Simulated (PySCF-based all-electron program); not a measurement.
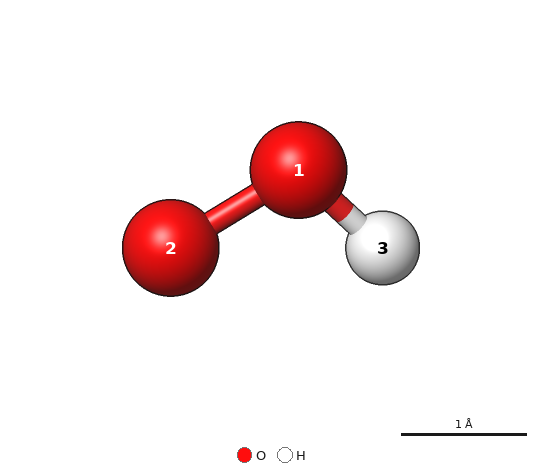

The picture comes from a calculation with PySCF-based all-electron program.

Numbered structure. The species is neutral and a spin doublet. Geometry: a fixed input geometry, not necessarily a minimum.

Which atoms are bonded, and how long are the bonds?

```tsv
bond	length (Å)	order
O1–O2	1.198	single
O1–H3	0.971	single
```
